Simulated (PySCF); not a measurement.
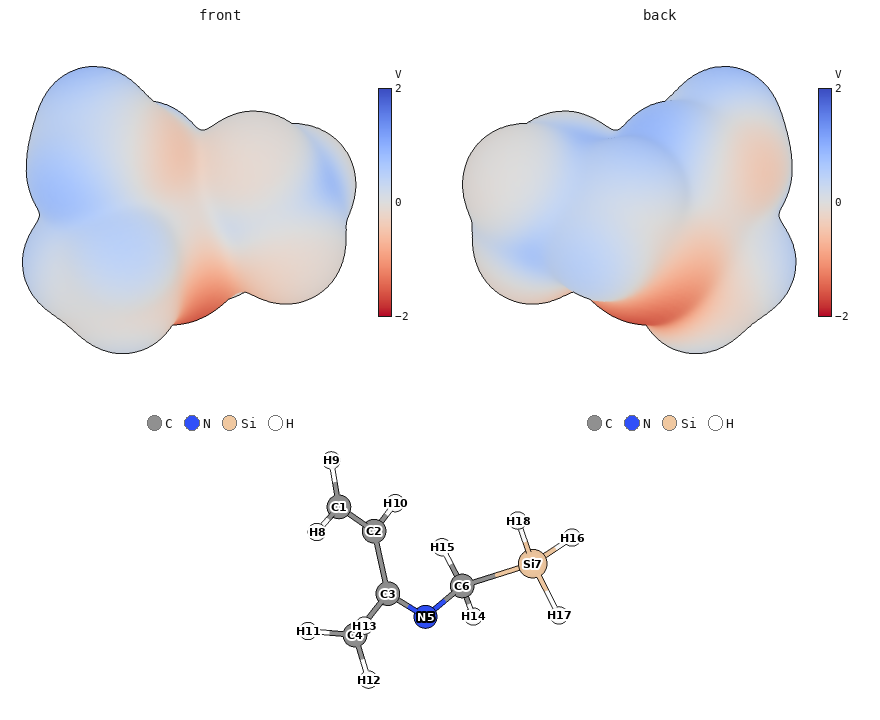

*C5H11NSi (SMILES C=C/C(C)=N\C[SiH3]). The molecular electrostatic potential painted on the density surface at 0.001 e/bohr³, seen from the front and from behind; the colour scale runs from red (negative) to blue (positive). The bare structure is drawn below in the same view.*

Geometry: GFN2-xTB.

Method: PBE0/pcSseg-1, SCF density, gas phase, non-relativistic (PySCF).

```xyz
18

C    -1.6922    1.9623    0.0834
C    -0.7936    1.0865   -0.3525
C    -0.7791   -0.3423   -0.0342
C    -1.9477   -0.9076    0.7223
N     0.1392   -1.1674   -0.3380
C     1.3395   -0.8460   -1.0196
Si    2.6733   -0.3350    0.2586
H    -2.5119    1.6854    0.7238
H    -1.6333    3.0050   -0.1830
H     0.0119    1.4396   -0.9834
H    -2.8761   -0.7176    0.1869
H    -1.8112   -1.9788    0.8355
H    -2.0164   -0.4522    1.7087
H     1.6671   -1.7585   -1.5252
H     1.2399   -0.0610   -1.7807
H     3.9327   -0.1497   -0.4667
H     2.7931   -1.3807    1.2700
H     2.2561    0.9243    0.8823
```

> Where is the surface potential most negative and most positive?

The most negative region (about −1.5 V) lies over N5, the most positive (about +0.8 V) over H8, H9, H10 and H15. N5 is a likely acceptor of a hydrogen bond.

> How polar is the molecule by this calculation?

Its dipole moment is 1.65 D.

Run time: the PBE0/pcSseg-1 NMR shielding run behind this (18 atoms in its input) took 32 s of wall time on one thread of Arm Neoverse V2, with a peak memory of 0.82 GiB. The host was shared with other jobs.
